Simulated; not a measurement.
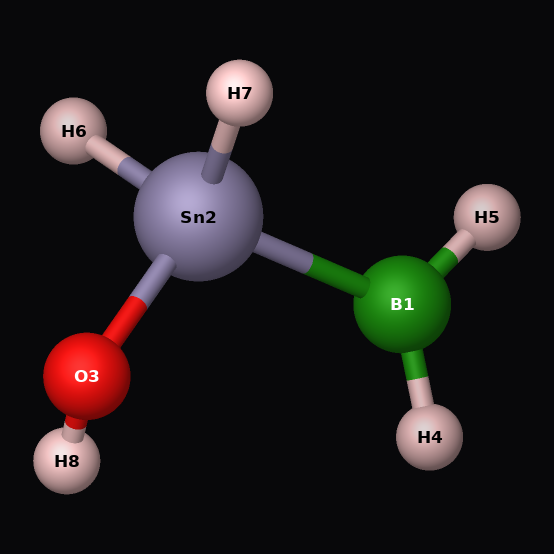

Numbered structure. Computed geometry: PBE-D4/def2-SVP optimisation. No frequency run is at hand to confirm it as a minimum.

List the bonds and their lengths.

```
  bond  length (Å)
B1–Sn2       2.260
 B1–H4       1.215
 B1–H5       1.216
Sn2–O3       2.026
Sn2–H6       1.744
Sn2–H7       1.729
 O3–H8       0.977
```

The calculation behind this (8 atoms in its input) took 22 s on 2 threads of Arm Neoverse V2. The host was shared, so the time is rough. The program was a development build.
